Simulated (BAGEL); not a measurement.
# C3H6O (methoxyethene) at RI-MP2/6-31G(d) (density fitting with qzvpp-jkfit, spherical functions)

What is the energy change on altering one bond length of C3H6O (methoxyethene) at RI-MP2/6-31G* (density fitting with qzvpp-jkfit, spherical functions)? 

The results are computed with BAGEL 1.2.2.

### 1 The structure to begin with

C3H6O has 10 atoms, charge 0, and is taken as a singlet. SMILES: `C=COC`. Geometry: relaxed at PBE0-D4/def2-TZVP.

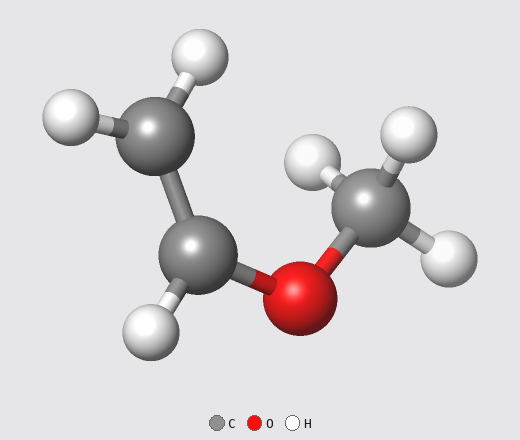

Viewed from a chosen angle; carbon grey, oxygen red, hydrogen white.

### 2 The energy at RI-MP2/6-31G(d) (density fitting with qzvpp-jkfit, spherical functions)

job.json reads:

```json
{ "bagel" : [

{
  "title" : "molecule",
  "basis" : "6-31gs.json",
  "df_basis" : "qzvpp-jkfit",
  "angstrom" : true,
  "geometry" : [
    { "atom" : "C", "xyz" : [    0.061100,    1.327000,    0.560400 ] },
    { "atom" : "C", "xyz" : [   -0.924700,    0.473000,    0.301200 ] },
    { "atom" : "O", "xyz" : [   -0.835900,   -0.758000,   -0.230900 ] },
    { "atom" : "C", "xyz" : [    0.458100,   -1.206300,   -0.556900 ] },
    { "atom" : "H", "xyz" : [    1.102900,    1.116300,    0.361700 ] },
    { "atom" : "H", "xyz" : [   -0.184400,    2.286300,    0.993500 ] },
    { "atom" : "H", "xyz" : [   -1.960900,    0.714900,    0.512600 ] },
    { "atom" : "H", "xyz" : [    0.345600,   -2.207000,   -0.970200 ] },
    { "atom" : "H", "xyz" : [    0.925000,   -0.551800,   -1.301000 ] },
    { "atom" : "H", "xyz" : [    1.096300,   -1.245600,    0.332600 ] }
  ]
},
{ "title" : "hf" },
{ "title" : "mp2", "ncore" : 4 }

]}
```

The basis set 6-31G* is read from a file made from the Basis Set Exchange's data (not shown).

Launch:

```console
$ BAGEL_NUM_THREADS=1 BAGEL job.json > job.out
```

Log:

```text
* using 1 threads per process

  ===============================================================
  ===============================================================

  *** Geometry ***

  { "atom" : "C", "xyz" : [      0.115462,      2.507667,      1.059003 ] },
  { "atom" : "C", "xyz" : [     -1.747430,      0.893840,      0.569186 ] },
  { "atom" : "O", "xyz" : [     -1.579622,     -1.432412,     -0.436338 ] },
  { "atom" : "C", "xyz" : [      0.865684,     -2.279577,     -1.052388 ] },
  { "atom" : "H", "xyz" : [      2.084179,      2.109501,      0.683514 ] },
  { "atom" : "H", "xyz" : [     -0.348465,      4.320481,      1.877443 ] },
  { "atom" : "H", "xyz" : [     -3.705564,      1.350965,      0.968674 ] },
  { "atom" : "H", "xyz" : [      0.653089,     -4.170626,     -1.833412 ] },
  { "atom" : "H", "xyz" : [      1.747997,     -1.042751,     -2.458534 ] },
  { "atom" : "H", "xyz" : [      2.071707,     -2.353843,      0.628523 ] },

  Number of auxiliary basis functions:      410

  Since a DF basis is specified, we compute 2- and 3-index integrals:
    o Being stored without compression. Storage requirement is 0.015 GB

  Number of basis functions:       68
  Number of electrons      :       32

    * METHOD: MOLECULE                             0.16

  *** RHF ***

  === Nuclear Repulsion ===
   122.4126120626

      * DIIS with orbital gradients will be used.

  === RHF iteration (6-31gs.json) ===
      0       -191.78856497          0.01834956           0.03
      1       -191.88937836          0.00875882           0.03
      2       -191.91188828          0.00248359           0.03
      3       -191.91395587          0.00054235           0.03
      4       -191.91407729          0.00013464           0.03
      5       -191.91408602          0.00004057           0.03
      6       -191.91408727          0.00002391           0.03
      7       -191.91408767          0.00000526           0.03
      8       -191.91408770          0.00000233           0.03
      9       -191.91408770          0.00000095           0.03
     10       -191.91408770          0.00000033           0.03
     11       -191.91408770          0.00000011           0.03
     12       -191.91408770          0.00000003           0.03
     13       -191.91408770          0.00000001           0.03
    * SCF iteration converged.

    * Permanent dipole moment:
           (   -0.392132,     0.014304,     0.047134) a.u.

    * METHOD: HF                                   0.53

  *** RHF ***

  === Nuclear Repulsion ===
   122.4126120626

      * DIIS with orbital gradients will be used.

  === RHF iteration (6-31gs.json) ===
      0       -191.91408770          0.00000000           0.03
    * SCF iteration converged.

    * Permanent dipole moment:
           (   -0.392132,     0.014303,     0.047133) a.u.

  === DF-MP2 calculation ===

    * freezing 4 orbitals
    * 3-index integral transformation done
    * assembly done

      MP2 correlation energy:   -0.5540681099      0.02

      MP2 total energy:       -192.4681558144

    * METHOD: MP2                                  0.10

  ===============================================================
```

Wall time 0.93 s (1 thread of Arm Neoverse V1, shared host).

### 3 The distorted shape

input.json reads:

```json
{ "bagel": [

{
  "title": "molecule",
  "basis": "6-31gs.json",
  "df_basis": "qzvpp-jkfit",
  "angstrom": true,
  "geometry": [
    { "atom": "C", "xyz": [       0.016702,       1.942479,       0.826441 ] },
    { "atom": "C", "xyz": [      -0.969098,       1.088479,       0.567241 ] },
    { "atom": "O", "xyz": [      -0.835900,      -0.758000,      -0.230900 ] },
    { "atom": "C", "xyz": [       0.458100,      -1.206300,      -0.556900 ] },
    { "atom": "H", "xyz": [       1.058502,       1.731779,       0.627741 ] },
    { "atom": "H", "xyz": [      -0.228798,       2.901779,       1.259541 ] },
    { "atom": "H", "xyz": [      -2.005298,       1.330379,       0.778641 ] },
    { "atom": "H", "xyz": [       0.345600,      -2.207000,      -0.970200 ] },
    { "atom": "H", "xyz": [       0.925000,      -0.551800,      -1.301000 ] },
    { "atom": "H", "xyz": [       1.096300,      -1.245600,       0.332600 ] }
  ]
},

{
  "title": "hf"
},

{
  "title": "mp2",
  "ncore": 4
}

]}
```

The basis set 6-31G* is read from a file made from the Basis Set Exchange's data (not shown).

Launch:

```console
$ BAGEL_NUM_THREADS=1 BAGEL input.json > input.out
```

Log:

```text
* using 1 threads per process

  ===============================================================
  ===============================================================

  *** Geometry ***

  { "atom" : "C", "xyz" : [      0.031562,      3.670753,      1.561747 ] },
  { "atom" : "C", "xyz" : [     -1.831330,      2.056927,      1.071930 ] },
  { "atom" : "O", "xyz" : [     -1.579622,     -1.432412,     -0.436338 ] },
  { "atom" : "C", "xyz" : [      0.865684,     -2.279577,     -1.052388 ] },
  { "atom" : "H", "xyz" : [      2.000279,      3.272588,      1.186259 ] },
  { "atom" : "H", "xyz" : [     -0.432366,      5.483568,      2.380188 ] },
  { "atom" : "H", "xyz" : [     -3.789464,      2.514052,      1.471418 ] },
  { "atom" : "H", "xyz" : [      0.653089,     -4.170626,     -1.833412 ] },
  { "atom" : "H", "xyz" : [      1.747997,     -1.042751,     -2.458534 ] },
  { "atom" : "H", "xyz" : [      2.071707,     -2.353843,      0.628523 ] },

  Number of auxiliary basis functions:      410

  Since a DF basis is specified, we compute 2- and 3-index integrals:
    o Being stored without compression. Storage requirement is 0.015 GB

  Number of basis functions:       68
  Number of electrons      :       32

    * METHOD: MOLECULE                             0.16

  *** RHF ***

  === Nuclear Repulsion ===
   108.2933486569

      * DIIS with orbital gradients will be used.

  === RHF iteration (6-31gs.json) ===
      0       -191.55378883          0.02340065           0.03
      1       -191.63269805          0.02087065           0.03
      2       -191.77642088          0.00308340           0.03
      3       -191.78146397          0.00095787           0.03
      4       -191.78203061          0.00028589           0.03
      5       -191.78213409          0.00012935           0.03
      6       -191.78214652          0.00005883           0.03
      7       -191.78214936          0.00001612           0.03
      8       -191.78214970          0.00000894           0.03
      9       -191.78214977          0.00000324           0.03
     10       -191.78214978          0.00000120           0.03
     11       -191.78214978          0.00000042           0.03
     12       -191.78214978          0.00000015           0.03
     13       -191.78214978          0.00000007           0.03
     14       -191.78214978          0.00000003           0.03
     15       -191.78214978          0.00000002           0.03
     16       -191.78214978          0.00000001           0.03
    * SCF iteration converged.

    * Permanent dipole moment:
           (   -0.493188,    -0.927211,    -0.342072) a.u.

    * METHOD: HF                                   0.65

  *** RHF ***

  === Nuclear Repulsion ===
   108.2933486569

      * DIIS with orbital gradients will be used.

  === RHF iteration (6-31gs.json) ===
      0       -191.78214978          0.00000001           0.03
    * SCF iteration converged.

    * Permanent dipole moment:
           (   -0.493188,    -0.927211,    -0.342072) a.u.

  === DF-MP2 calculation ===

    * freezing 4 orbitals
    * 3-index integral transformation done
    * assembly done

      MP2 correlation energy:   -0.5795693915      0.03

      MP2 total energy:       -192.3617191702

    * METHOD: MP2                                  0.11

  ===============================================================
```

It took 1.1 s on 1 thread of Arm Neoverse V1, shared host.

### 4 What came out

At RI-MP2/6-31G* (density fitting with qzvpp-jkfit, spherical functions), 4 core orbitals frozen:

| quantity | value |
| --- | --- |
| first shape: total energy | -192.46816 Eh |
| first shape: correlation energy (4 core orbitals frozen) | -554.1 mEh |
| distorted shape: total energy | -192.36172 Eh |
| distorted shape: correlation energy (4 core orbitals frozen) | -579.6 mEh |
| energy change with the C2–O3 bond stretched from 1.344 to 2.016 Å | 2.896 eV |

In words: One bond (distorted shape) is far stretched, which a spin-restricted single reference describes badly; perturbation theory on it can break down and give far too much correlation. With the C2–O3 bond stretched from 1.344 to 2.016 Å the energy rises by 2.90 eV (67 kcal/mol). The first shape isn't relaxed at this level, so the change isn't measured from a minimum. A restricted reference can't describe the breaking bond well at this length.
